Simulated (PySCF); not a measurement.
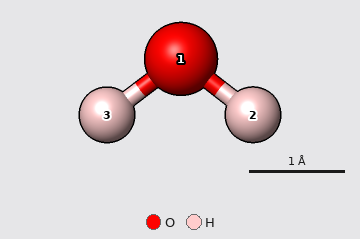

Fig. 1: The structure as given in the input (ball-and-stick view, seen on its broad side; atoms are numbered from 1 in the order of the input). Bond lengths as drawn: H–O 0.97 to 0.98 Å.

**Geometry relaxation of H$_{2}$O (charge +1)**

System: H$_{2}$O, charge +1, multiplicity 2.
Method: PBE/6-31G*, UKS (PySCF 2.14.0).

The atoms were displaced at random from an optimised geometry. The geometry is that of the parent species in another charge or spin state. Figures and captions count atoms from 1; the log counts them from 0 in places.

Input file (input.py):
```python
import numpy
from pyscf import gto, dft, symm
from pyscf.hessian import thermo
from pyscf.geomopt.geometric_solver import kernel as optimise

system = gto.M(
    atom='start.xyz',
    verbose=3,
    spin=1,
    max_memory=1860,
    basis='6-31g*',
    charge=1,
)

mf = dft.UKS(system)
mf.xc = 'pbe'
mf.conv_tol = 1e-10
mf.grids.level = 4
mf = mf.newton()
converged, mol_eq = optimise(mf, maxsteps=80)
print('converged:', converged)
print(mol_eq.tostring())

mf.reset(mol_eq)
system = mol_eq
mf.kernel()
etot = mf.e_tot
print(f'total energy: {etot:.8f} hartree')
hess = mf.Hessian().kernel()
modes = thermo.harmonic_analysis(system, hess)
print('frequencies (1/cm)', numpy.round(modes['freq_wavenumber'], 1))
symm.geom.TOLERANCE = 1e-3  # for the symmetry number
th = thermo.thermo(mf, modes['freq_au'], 298.15, 101325)
thermo.dump_thermo(system, th)
```

File start.xyz:
```
3
H2O
O     -0.309651     0.164820    -0.116498
H      0.463307     0.538524     0.325036
H     -0.141094    -0.799147    -0.167680
```

Machine: 1 thread of Arm Neoverse V2, 24 GiB of memory available, shared host.

Run as:
```bash
OMP_NUM_THREADS=1 python input.py
```

Log:
```
#|     Arguments passed to driver run_optimizer():      |#
customengine              <pyscf.geomopt.geometric_solver.PySCFEngine object>
maxiter                   80
----------------------------------------------------------
Custom engine selected.
Bonds will be generated from interatomic distances less than 1.20 times sum of covalent radii
9 internal coordinates being used (instead of 9 Cartesians)
Internal coordinate system (atoms numbered from 1):
Distance 1-2
Distance 1-3
Angle 2-1-3
Translation-X 1-3
Translation-Y 1-3
Translation-Z 1-3
Rotation-A 1-3
Rotation-B 1-3
Rotation-C 1-3
<class 'geometric.internal.Distance'> : 2
<class 'geometric.internal.Angle'> : 1
<class 'geometric.internal.TranslationX'> : 1
<class 'geometric.internal.TranslationY'> : 1
<class 'geometric.internal.TranslationZ'> : 1
<class 'geometric.internal.RotationA'> : 1
<class 'geometric.internal.RotationB'> : 1
<class 'geometric.internal.RotationC'> : 1
> ===== Optimization Info: ====
> Job type: Energy minimization
> Maximum number of optimization cycles: 80
> Initial / maximum trust radius (Angstrom): 0.100 / 0.300
> Convergence Criteria:
> Will converge when all 5 criteria are reached:
>  |Delta-E| < 1.00e-06
>  RMS-Grad  < 3.00e-04
>  Max-Grad  < 4.50e-04
>  RMS-Disp  < 1.20e-03
>  Max-Disp  < 1.80e-03
> === End Optimization Info ===

Geometry optimization cycle 1
Cartesian coordinates (Angstrom)
 Atom        New coordinates             dX        dY        dZ
   O  -0.309651   0.164820  -0.116498    0.000000  0.000000  0.000000
   H   0.463307   0.538524   0.325036    0.000000  0.000000  0.000000
   H  -0.141094  -0.799147  -0.167680    0.000000  0.000000  0.000000

WARN: Mole.unit (angstrom) is changed to Bohr

WARN: HOMO -0.396330991077743 >= LUMO -0.396330991077745

converged SCF energy = -75.8689083747316  <S^2> = 0.75205798  2S+1 = 2.0020569
--------------- SecondOrderUKS_Scanner gradients ---------------
         x                y                z
0 O     0.0382900687    -0.0108505421     0.0177290479
1 H    -0.0376467123    -0.0252767770    -0.0225039753
2 H    -0.0006439010     0.0361288695     0.0047721875
----------------------------------------------
cycle 1: E = -75.8689083747  dE = -75.8689  norm(grad) = 0.0760874
Step    0 : Gradient = 4.393e-02/5.062e-02 (rms/max) Energy = -75.8689083747
Hessian Eigenvalues: 5.00000e-02 5.00000e-02 5.00000e-02 ... 1.60000e-01 5.13983e-01 5.43200e-01

Geometry optimization cycle 2
Cartesian coordinates (Angstrom)
 Atom        New coordinates             dX        dY        dZ
   O  -0.309263   0.159861  -0.116971    0.000388 -0.004959 -0.000473
   H   0.486283   0.588596   0.343699    0.022976  0.050072  0.018663
   H  -0.164441  -0.844310  -0.185784   -0.023347 -0.045163 -0.018104
converged SCF energy = -75.873025005428  <S^2> = 0.75227867  2S+1 = 2.0022774
--------------- SecondOrderUKS_Scanner gradients ---------------
         x                y                z
0 O     0.0066125851    -0.0023513931     0.0029931424
1 H    -0.0049164486    -0.0011442280    -0.0026356190
2 H    -0.0016967982     0.0034964578    -0.0003603729
----------------------------------------------
cycle 2: E = -75.8730250054  dE = -0.00411663  norm(grad) = 0.0102896
Step    1 : Displace = 4.590e-02/5.817e-02 (rms/max) Trust = 1.000e-01 (=) Grad = 5.941e-03/7.630e-03 (rms/max) E (change) = -75.8730250054 (-4.117e-03) Quality = 1.029
Hessian Eigenvalues: 5.00000e-02 5.00000e-02 5.00000e-02 ... 1.69416e-01 4.64533e-01 5.26320e-01

Geometry optimization cycle 3
Cartesian coordinates (Angstrom)
 Atom        New coordinates             dX        dY        dZ
   O  -0.314838   0.162551  -0.119362   -0.005576  0.002690 -0.002391
   H   0.489154   0.586770   0.344931    0.002871 -0.001827  0.001231
   H  -0.161714  -0.845202  -0.184525    0.002727 -0.000893  0.001259
converged SCF energy = -75.8731095583468  <S^2> = 0.75230986  2S+1 = 2.0023085
--------------- SecondOrderUKS_Scanner gradients ---------------
         x                y                z
0 O     0.0014202584    -0.0004518805     0.0006491451
1 H    -0.0010497214    -0.0002164660    -0.0005596006
2 H    -0.0003709093     0.0006691357    -0.0000922511
----------------------------------------------
cycle 3: E = -75.8731095583  dE = -8.45529e-05  norm(grad) = 0.0021676
Step    2 : Displace = 4.724e-03/6.661e-03 (rms/max) Trust = 1.414e-01 (+) Grad = 1.251e-03/1.626e-03 (rms/max) E (change) = -75.8731095583 (-8.455e-05) Quality = 1.209
Hessian Eigenvalues: 4.99998e-02 5.00000e-02 5.00000e-02 ... 1.51929e-01 4.09965e-01 5.24112e-01

Geometry optimization cycle 4
Cartesian coordinates (Angstrom)
 Atom        New coordinates             dX        dY        dZ
   O  -0.316395   0.163270  -0.120003   -0.001557  0.000719 -0.000641
   H   0.489911   0.586143   0.345275    0.000757 -0.000627  0.000345
   H  -0.160899  -0.845327  -0.184117    0.000815 -0.000124  0.000408
converged SCF energy = -75.8731136192508  <S^2> = 0.7523182  2S+1 = 2.0023169
--------------- SecondOrderUKS_Scanner gradients ---------------
         x                y                z
0 O     0.0000299995     0.0000186811     0.0000162162
1 H    -0.0000306951    -0.0000163232    -0.0000187444
2 H     0.0000003657    -0.0000015740    -0.0000001549
----------------------------------------------
cycle 4: E = -75.8731136193  dE = -4.0609e-06  norm(grad) = 5.54485e-05
Step    3 : Displace = 1.326e-03/1.853e-03 (rms/max) Trust = 2.000e-01 (+) Grad = 3.201e-05/3.950e-05 (rms/max) E (change) = -75.8731136193 (-4.061e-06) Quality = 1.016
Hessian Eigenvalues: 4.99962e-02 5.00000e-02 5.00000e-02 ... 1.52262e-01 4.03734e-01 5.23212e-01

Geometry optimization cycle 5
Cartesian coordinates (Angstrom)
 Atom        New coordinates             dX        dY        dZ
   O  -0.316410   0.163256  -0.119981   -0.000015 -0.000014  0.000022
   H   0.489932   0.586147   0.345326    0.000020  0.000003  0.000051
   H  -0.160893  -0.845342  -0.184104    0.000006 -0.000015  0.000014
converged SCF energy = -75.8731136213731  <S^2> = 0.75231846  2S+1 = 2.0023171
--------------- SecondOrderUKS_Scanner gradients ---------------
         x                y                z
0 O     0.0000026841     0.0000080202     0.0000010953
1 H    -0.0000041488    -0.0000026636    -0.0000034465
2 H     0.0000011351    -0.0000045730    -0.0000003313
----------------------------------------------
cycle 5: E = -75.8731136214  dE = -2.12228e-09  norm(grad) = 1.14553e-05
```

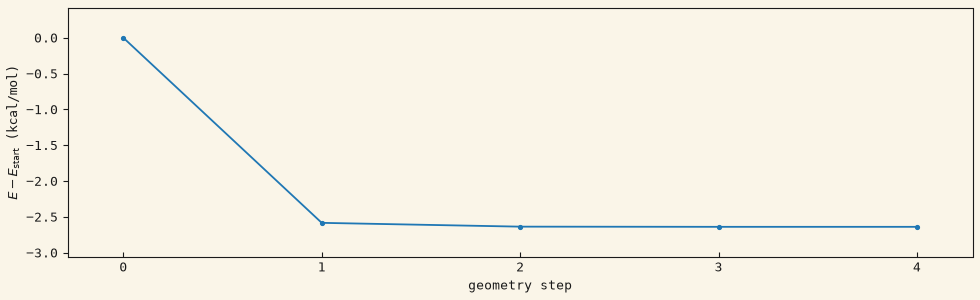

Fig. 2: Progress of the relaxation, step by step (steps are counted from 0).

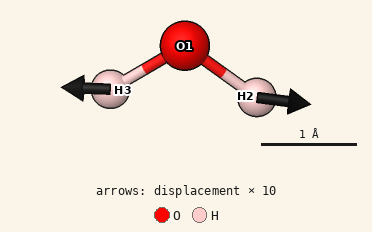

Fig. 3: The starting structure with the displacements as black arrows, magnified 10 times (ball-and-stick view, seen at a tilt). The two geometries are laid on each other by the best rigid fit. The atom that moves furthest after the best rigid fit is H2 (0.058 Å). Largest moves by element: H 0.058 Å, O 0.008 Å. Distances before and after: O1–H2 0.965 → 1.023 Å, O1–H3 0.980 → 1.023 Å. Among the angles that change: H2–O1–H3 105.5° → 108.5°. Over 4 geometry steps the energy falls by 2.64 kcal/mol. Largest force component: 2 eV/Å at the start, 0.00041 eV/Å at the end. (Atoms are counted from 1 in the order of the input.)

```
Step    4 : Displace = 2.071e-05/2.745e-05 (rms/max) Trust = 2.828e-01 (+) Grad = 6.614e-06/8.528e-06 (rms/max) E (change) = -75.8731136214 (-2.122e-09) Quality = 1.144
Hessian Eigenvalues: 4.99962e-02 5.00000e-02 5.00000e-02 ... 1.52262e-01 4.03734e-01 5.23212e-01
Converged! =D

converged: True
O          -0.31641036        0.16325569       -0.11998104
H           0.48993156        0.58614662        0.34532637
H          -0.16089288       -0.84534164       -0.18410371

WARN: HOMO -0.385746769278838 >= LUMO -0.385746769278837

converged SCF energy = -75.8731136213695  <S^2> = 0.75231846  2S+1 = 2.0023171
total energy: -75.87311362 hartree
frequencies (1/cm) [1475.3 3186.8 3247.8]
temperature 298.1500 [K]
pressure 101325.00 [Pa]
Rotational constants [GHz] 790.02853 364.23036 249.29622
Symmetry number 2
Zero-point energy (ZPE) 0.01802 [Eh]   47311.674 [J/mol]
                           tot       elec      trans        rot        vib
Entropy [J/mol/K]       195.823      5.763    144.804     45.201      0.055
Cv [J/mol/K]             25.286      0.000     12.472     12.472      0.342
Cp [J/mol/K]             33.600      0.000     20.786     12.472      0.342
Internal energy [J/mol]                      3718.434   3718.434  47325.985
Internal energy [Eh]   -75.85226  -75.87311
Enthalpy [J/mol]                             6197.391   3718.434  47325.985
Enthalpy [Eh]          -75.85131
Gibbs free energy [J/mol]                  -36975.931  -9758.242  47309.666
Gibbs free energy [Eh] -75.87355
```

Trajectory as extended XYZ (Å, eV, eV/Å), 5 frames, from step=0 to step=4:
```
3
Properties=species:S:1:pos:R:3:forces:R:3 step=0 energy=-2064.49817
O    -0.3097    0.1648   -0.1165   -1.9690   0.5580  -0.9117
H     0.4633    0.5385    0.3250    1.9359   1.2998   1.1572
H    -0.1411   -0.7991   -0.1677    0.0331  -1.8578  -0.2454
3
Properties=species:S:1:pos:R:3:forces:R:3 step=1 energy=-2064.61019
O    -0.3093    0.1599   -0.1170   -0.3400   0.1209  -0.1539
H     0.4863    0.5886    0.3437    0.2528   0.0588   0.1355
H    -0.1644   -0.8443   -0.1858    0.0873  -0.1798   0.0185
3
Properties=species:S:1:pos:R:3:forces:R:3 step=2 energy=-2064.61249
O    -0.3148    0.1626   -0.1194   -0.0730   0.0232  -0.0334
H     0.4892    0.5868    0.3449    0.0540   0.0111   0.0288
H    -0.1617   -0.8452   -0.1845    0.0191  -0.0344   0.0047
3
Properties=species:S:1:pos:R:3:forces:R:3 step=3 energy=-2064.61260
O    -0.3164    0.1633   -0.1200   -0.0015  -0.0010  -0.0008
H     0.4899    0.5861    0.3453    0.0016   0.0008   0.0010
H    -0.1609   -0.8453   -0.1841    0.0000   0.0001   0.0000
3
Properties=species:S:1:pos:R:3:forces:R:3 step=4 energy=-2064.61260
O    -0.3164    0.1633   -0.1200   -0.0001  -0.0004  -0.0001
H     0.4899    0.5861    0.3453    0.0002   0.0001   0.0002
H    -0.1609   -0.8453   -0.1841   -0.0001   0.0002   0.0000
```

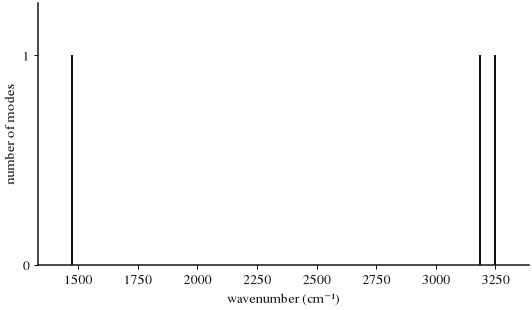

Fig. 4: Harmonic vibrational wavenumbers from the force constants; neighbouring modes closer than 8 cm⁻¹ are counted in one stick. 3 modes from 1475 to 3248 cm⁻¹, none imaginary.

Key numbers:

- outcome: converged
- total energy: −75.873114 hartree
- basis functions: 18
- ⟨S²⟩: 0.752
- zero-point energy: 0.018020 hartree
- wavenumbers, lowest and highest: 1475 and 3248 cm⁻¹
- wall time: 11 s
- peak memory: 0.44 GiB
